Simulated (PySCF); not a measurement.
# Geometry relaxation, with input and output: C5H8Si

System: C5H8Si.
Method: PBE0-D3(BJ)/def2-SVP geometry optimisation, gas phase (PySCF 2.14.0).

It belongs to a series of runs on one base structure; here: constitutional isomer.

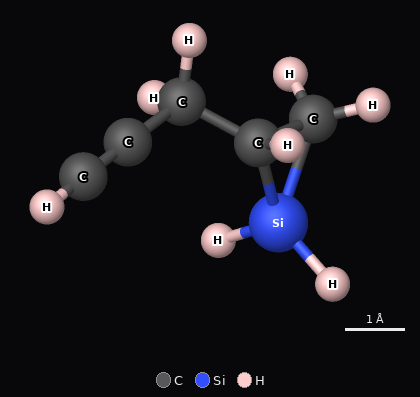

*The input geometry (ball-and-stick view, seen at a tilt).*

Bond lengths as drawn: C–C 1.22 to 1.57 Å, C–H 1.04 to 1.13 Å, C–Si 1.87 to 1.91 Å and H–Si 1.44 to 1.45 Å.

## The input
```
{"job": {"xc": "PBE0", "basis": "def2-SVP", "d3": "d3bj", "grid": 1, "shake": 0.01, "kind": "geom"}, "charge": 0, "multiplicity": 1}
C      2.967110    -0.842190    -0.233500
C      1.869780    -0.706080     0.280790
C      0.554580    -0.533290     0.888300
C     -0.173910     0.587400     0.227420
C     -1.716310     0.638720     0.512850
Si    -1.303510     0.278850    -1.279100
H      3.897070    -0.929110    -0.687680
H      0.035280    -1.465530     0.816310
H      0.713700    -0.302150     1.981220
H      0.302570     1.536460     0.321100
H     -2.104070    -0.141670     1.172770
H     -2.096640     1.612660     0.820740
H     -1.479890    -1.085790    -1.741440
H     -1.472920     1.336630    -2.247470
```

The first line tells a small driver script what to run in PySCF; the rest is the geometry in Å.

Machine: 1 CPU thread, shared host.

Run as:
```bash
OMP_NUM_THREADS=1 python <driver script> task.json out
```

## Log
```
step   0  E = -484.12971297  max force = 0.046700
step   1  E = -484.13252941  max force = 0.013027
step   2  E = -484.13467850  max force = 0.008132
step   3  E = -484.13619624  max force = 0.002535
step   4  E = -484.13642404  max force = 0.001129
step   5  E = -484.13650826  max force = 0.000578
step   6  E = -484.13653640  max force = 0.000327
step   7  E = -484.13655054  max force = 0.000304
optimisation converged
```

## Trajectory as extended XYZ (Å, eV, eV/Å), 7 of the 8 frames kept, from step=0 to step=7
```
14
Properties=species:S:1:pos:R:3:forces:R:3 step=0 energy=-13173.84050
C     2.9671   -0.8422   -0.2335   -2.2570   0.3161   1.0318
C     1.8698   -0.7061    0.2808    1.0925  -0.3293  -0.2988
C     0.5546   -0.5333    0.8883    1.6525   0.8735   0.6499
C    -0.1739    0.5874    0.2274   -2.4014  -0.7915  -0.4567
C    -1.7163    0.6387    0.5129    0.6934   0.1136  -0.1488
Si   -1.3035    0.2788   -1.2791    0.5019   0.2947   1.5353
H     3.8971   -0.9291   -0.6877    1.4266  -0.1732  -0.6739
H     0.0353   -1.4655    0.8163   -0.7542  -0.9615   0.0317
H     0.7137   -0.3021    1.9812   -0.2495  -0.2540  -0.5911
H     0.3026    1.5365    0.3211    0.5875   0.9588  -0.0802
H    -2.1041   -0.1417    1.1728   -0.0283  -0.2263  -0.0535
H    -2.0966    1.6127    0.8207   -0.1370   0.2372  -0.1157
H    -1.4799   -1.0858   -1.7414   -0.0209  -0.5998  -0.2467
H    -1.4729    1.3366   -2.2475   -0.1061   0.5419  -0.5832
14
Properties=species:S:1:pos:R:3:forces:R:3 step=1 energy=-13173.91714
C     2.9694   -0.5076    0.6469    0.1498  -0.4262  -0.6699
C     1.7689   -0.6240    0.7755   -0.0713   0.4656   0.6088
C     0.3393   -0.5469    1.0542   -0.3367  -0.4018  -0.1721
C    -0.3418    0.5563    0.2597    0.2852   0.2331  -0.1409
C    -1.8499    0.4802   -0.0364    0.2602  -0.0010   0.2368
Si   -0.7444    0.2721   -1.5348   -0.5312  -0.0239  -0.0605
H     3.9897   -0.5517    0.2969   -0.0625   0.1301   0.3167
H    -0.1325   -1.5287    0.8276    0.0902   0.2275  -0.0262
H     0.1562   -0.3968    2.1322    0.1574   0.0218   0.0887
H     0.0518    1.5598    0.5073   -0.1745  -0.2469  -0.0442
H    -2.3773   -0.3838    0.3836    0.0025  -0.0783  -0.0714
H    -2.4113    1.4061    0.1158   -0.0312   0.0780  -0.0487
H    -0.6806   -1.1028   -2.0810    0.1410  -0.0702  -0.0090
H    -0.7417    1.3522   -2.5463    0.1211   0.0923  -0.0080
14
Properties=species:S:1:pos:R:3:forces:R:3 step=2 energy=-13173.97562
C     2.9882   -0.5447    0.6658   -0.1927  -0.3337  -0.4182
C     1.7828   -0.6138    0.7916    0.2107   0.3504   0.3393
C     0.3496   -0.5305    1.0429   -0.1709  -0.1849  -0.1099
C    -0.3357    0.5542    0.2250    0.2225   0.0525  -0.0850
C    -1.8469    0.4673   -0.0245    0.0571   0.0407   0.1656
Si   -0.8009    0.2834   -1.5628   -0.2871  -0.0977  -0.0008
H     4.0265   -0.5982    0.3904    0.0237   0.0987   0.1901
H    -0.1209   -1.5093    0.8327    0.0471   0.0349  -0.0285
H     0.1824   -0.3581    2.1223    0.0097   0.0323  -0.0036
H     0.0435    1.5565    0.4644   -0.0628  -0.0004  -0.0065
H    -2.3522   -0.4119    0.3938   -0.0031  -0.0170  -0.0557
H    -2.4144    1.3890    0.1449   -0.0277  -0.0115  -0.0298
H    -0.6942   -1.0849   -2.1290    0.0666   0.0057   0.0049
H    -0.8122    1.3852   -2.5562    0.1068   0.0300   0.0381
14
Properties=species:S:1:pos:R:3:forces:R:3 step=4 energy=-13174.02312
C     3.0045   -0.6039    0.6516   -0.0168  -0.0543  -0.0181
C     1.8036   -0.5779    0.8046   -0.0058   0.0499   0.0351
C     0.3621   -0.5083    1.0136    0.0580   0.0552   0.0116
C    -0.3281    0.5622    0.1853   -0.0177  -0.0260   0.0052
C    -1.8493    0.4588    0.0046   -0.0257   0.0358  -0.0325
Si   -0.8756    0.2845   -1.5775    0.0330  -0.0433   0.0206
H     4.0683   -0.6490    0.5164    0.0228   0.0184  -0.0140
H    -0.0844   -1.4935    0.7984    0.0018  -0.0500  -0.0131
H     0.1794   -0.3231    2.0891   -0.0549  -0.0235  -0.0202
H     0.0302    1.5726    0.4125    0.0249   0.0428   0.0012
H    -2.3285   -0.4378    0.4162    0.0087   0.0047   0.0063
H    -2.4348    1.3669    0.1843   -0.0118  -0.0074   0.0180
H    -0.7116   -1.0749   -2.1510   -0.0191   0.0064  -0.0110
H    -0.8401    1.4076   -2.5469    0.0024  -0.0087   0.0107
14
Properties=species:S:1:pos:R:3:forces:R:3 step=5 energy=-13174.02541
C     3.0028   -0.6033    0.6443   -0.0179  -0.0093   0.0171
C     1.8036   -0.5698    0.8109    0.0178   0.0145   0.0165
C     0.3610   -0.5094    1.0142    0.0168   0.0113  -0.0032
C    -0.3276    0.5643    0.1884   -0.0266  -0.0066   0.0072
C    -1.8499    0.4641    0.0063   -0.0026   0.0228  -0.0297
Si   -0.8735    0.2786   -1.5732    0.0294  -0.0007   0.0188
H     4.0676   -0.6394    0.5073   -0.0081   0.0038  -0.0172
H    -0.0754   -1.4975    0.7840    0.0090  -0.0003  -0.0067
H     0.1612   -0.3387    2.0887   -0.0157  -0.0116  -0.0013
H     0.0323    1.5760    0.4148    0.0163  -0.0155  -0.0137
H    -2.3306   -0.4303    0.4204    0.0062  -0.0044   0.0074
H    -2.4353    1.3726    0.1840   -0.0014  -0.0017   0.0121
H    -0.7181   -1.0820   -2.1452   -0.0098  -0.0021  -0.0016
H    -0.8225    1.3990   -2.5438   -0.0133  -0.0002  -0.0057
14
Properties=species:S:1:pos:R:3:forces:R:3 step=6 energy=-13174.02618
C     3.0017   -0.5987    0.6463    0.0133   0.0049   0.0098
C     1.8034   -0.5664    0.8180   -0.0015   0.0021   0.0110
C     0.3600   -0.5126    1.0151   -0.0109  -0.0143  -0.0105
C    -0.3259    0.5626    0.1891   -0.0163   0.0029   0.0087
C    -1.8486    0.4682    0.0057    0.0038   0.0157  -0.0065
Si   -0.8712    0.2767   -1.5722    0.0118  -0.0001   0.0114
H     4.0655   -0.6285    0.5006   -0.0111  -0.0016  -0.0060
H    -0.0700   -1.5019    0.7754    0.0100   0.0130  -0.0043
H     0.1491   -0.3509    2.0886   -0.0003  -0.0001   0.0043
H     0.0394    1.5729    0.4141    0.0079  -0.0168  -0.0145
H    -2.3309   -0.4240    0.4232    0.0031  -0.0055  -0.0028
H    -2.4314    1.3781    0.1845    0.0021   0.0028   0.0081
H    -0.7279   -1.0860   -2.1421   -0.0006  -0.0030  -0.0028
H    -0.8174    1.3949   -2.5451   -0.0114   0.0001  -0.0059
14
Properties=species:S:1:pos:R:3:forces:R:3 step=7 energy=-13174.02656
C     3.0028   -0.5936    0.6533    0.0070   0.0108   0.0042
C     1.8043   -0.5649    0.8239   -0.0028  -0.0055  -0.0013
C     0.3598   -0.5170    1.0131   -0.0156  -0.0118  -0.0005
C    -0.3238    0.5600    0.1875   -0.0001   0.0012   0.0037
C    -1.8469    0.4726    0.0064    0.0028   0.0052   0.0081
Si   -0.8728    0.2753   -1.5727   -0.0020   0.0019   0.0004
H     4.0661   -0.6183    0.5040   -0.0027  -0.0038   0.0022
H    -0.0652   -1.5065    0.7664    0.0069   0.0091  -0.0035
H     0.1410   -0.3607    2.0859    0.0031   0.0022   0.0027
H     0.0480    1.5683    0.4099    0.0031  -0.0063  -0.0106
H    -2.3307   -0.4183    0.4251   -0.0003  -0.0024  -0.0043
H    -2.4254    1.3846    0.1885    0.0021   0.0015   0.0026
H    -0.7407   -1.0889   -2.1421    0.0027  -0.0015  -0.0006
H    -0.8209    1.3917   -2.5480   -0.0042  -0.0004  -0.0032
```

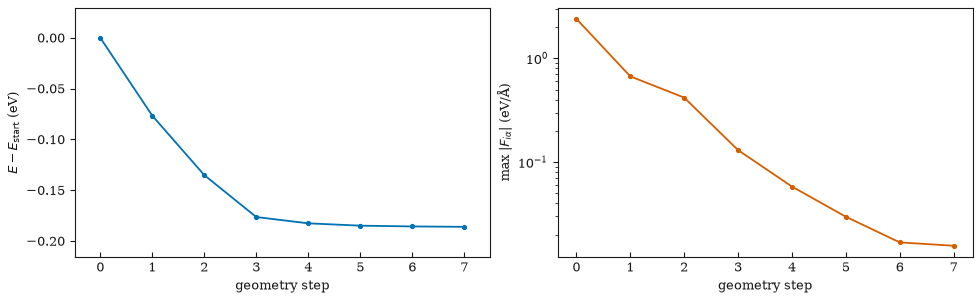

*Progress of the relaxation, step by step (steps are counted from 0).*

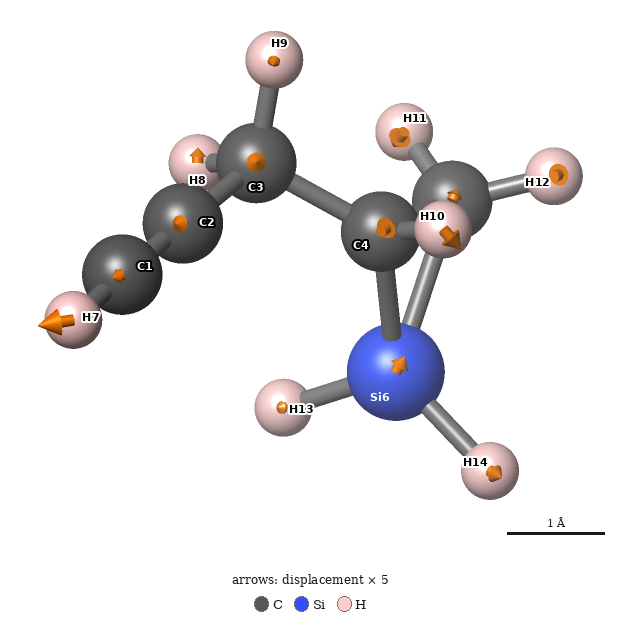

*The starting structure with the displacements as orange arrows, magnified 5 times (ball-and-stick view, seen at a tilt). The two geometries are laid on each other by the best rigid fit.*

The largest move after the best rigid fit is that of H7, 0.078 Å. By element the largest moves are H 0.078 Å, C 0.052 Å, Si 0.039 Å. Among the contacts that change: C4–Si6 1.908 → 1.866 Å, Si6–H14 1.444 → 1.483 Å, C1–H7 1.039 → 1.074 Å, C3–H8 1.070 → 1.105 Å. Among the angles that change: Si6–C5–H11 121.2° → 117.9°, C2–C3–C4 110.2° → 113.5°, Si6–C4–H10 118.6° → 115.5°. Over 7 geometry steps the energy falls by 0.186 eV. The largest force component goes from 2.4 to 0.016 eV/Å. (Atoms are counted from 1 in the order of the input.)

## Results in brief

```tsv
quantity	value
outcome	converged
total energy	−484.136551 hartree
dipole moment	0.68 D
point group	C1
wall time	73 s
peak memory	0.49 GiB
```

Hardware used: one thread of Arm Neoverse V1. The machine was shared with other jobs.
